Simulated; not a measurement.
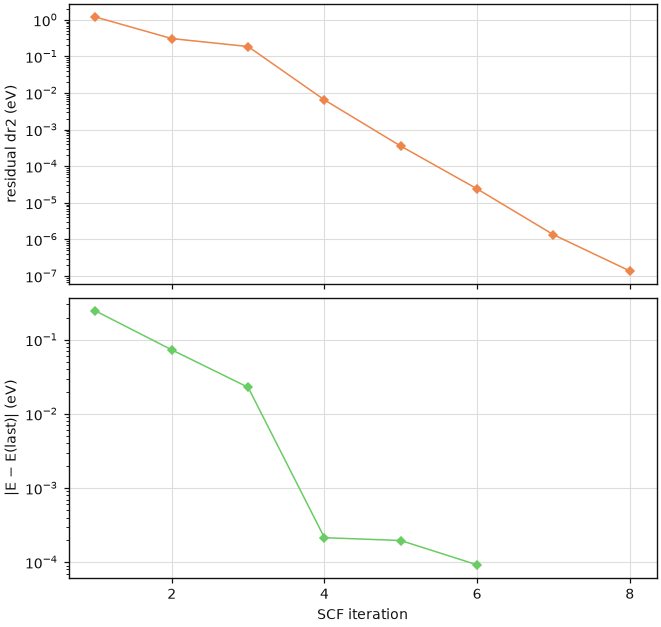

The plot shows the SCF iterations of a calculation: density residual dr2, distance of the Harris–Foulkes energy from its last value. Energy differences below 3 × 10⁻⁶ eV aren't drawn.

Te2W (slab, 3 atoms in the cell), run with an electronic-structure code.

```
crystal:
  lattice:
    - [3.7558042904, 0.0, 0.0]
    - [-1.8779021452, 3.2526219272, 0.0]
    - [0.0, 0.0, 32.0]
  atoms:
    - { symbol: W, position: [0.0, 0.0, 0.5] }
    - { symbol: Te, position: [0.3333333333, 0.6666666667, 0.5554950699] }
    - { symbol: Te, position: [0.3333333333, 0.6666666667, 0.4445049301] }
  periodic: [true, true, false]
basis:
  ecutwfc: 420
kpoints:
  mp_grid: { grid: [12, 12, 1] }
hamiltonian:
  xc: pbe
  dispersion: d3bj
  pseudopotentials: { kind: paw_fr }
scf:
  occupations: { method: gaussian, width: 0.02 }
output:
  forces: true
  eigenvalues: true
  stress: true
magnetization:
  noncollinear: true
  spin_orbit: true
```

Run as:
```bash
dft run input.yaml --threads 1 --pin off --max-ram 2560MiB --backend cpu --events-out ev --progress --plain --runs-dir out
```

Q: Did the calculation converge?

A: It was still iterating, at step 8, when the time limit ended it. The residual is still falling at the last step (down to 1.4 × 10⁻⁷).

Q: What is the residual at the start and at the end?

A: It starts near 1 and ends near 10⁻⁷ eV.

Time and hardware: the run behind this (3 atoms in its input) was stopped at its time limit after 99 s of wall time on one thread of Arm Neoverse V2, with a peak memory of 1.3 GiB. The host was shared with other jobs. The program was a development build.
